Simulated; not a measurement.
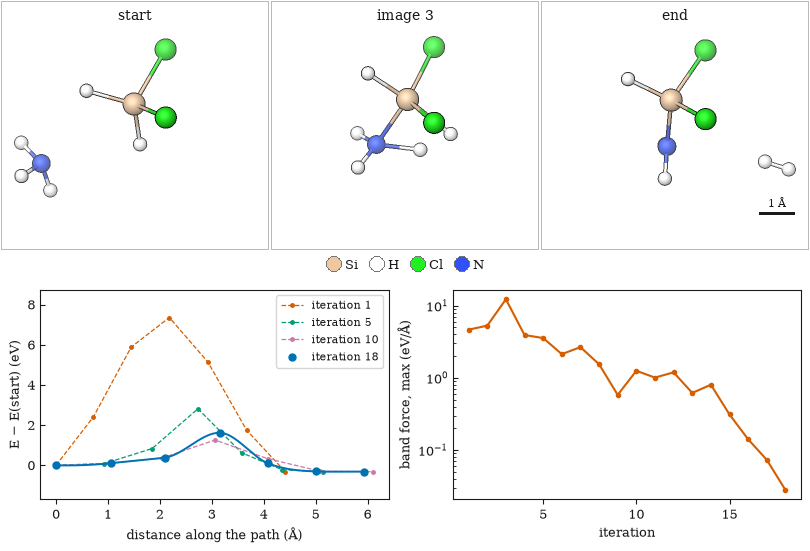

A search for the minimum-energy path of SiNH₅Cl₂, made up of SiH₂Cl₂ and NH$_{3}$ by the nudged elastic band. Images are numbered from 0 (start) to 6 (end). The plot follows the band through its iterations. Style: ball-and-stick. Shown from a free direction.

These are results of RKS PBE0-D4/def2-SVP, not measurements. Run with 5 movable images; climbing image.

### Did the band converge, and can the barrier be trusted?

The run is converged, with reservations. The band converged in 18 iterations. The largest component of the band force went from 4.7 to 0.028 eV/Å. The climbing image converged on the top of the path. The largest force component is 0.42 eV/Å at the start and 0.40 eV/Å at the end; unless such forces sit on atoms held in place, that end is no minimum, and the barrier measured from it can be far off. The first iteration put the highest image at 7.36 eV. The energy climbs by 1.62 eV to image 3 and then falls by 1.94 eV, so the end point sits at −0.32 eV.

Limits of the set-up: the start holds two separate molecules, 3.0 Å apart at their closest, whose relative position is a soft coordinate.

The run behind this (9 atoms in its input) took 1.9 min of wall time on 4 threads of Arm Neoverse V2. Launch command: `dft run in.yaml --threads 4 --pin off --events-out ev --progress --plain --max-ram 9574MiB`. The host was shared with other jobs. The program was a development build.
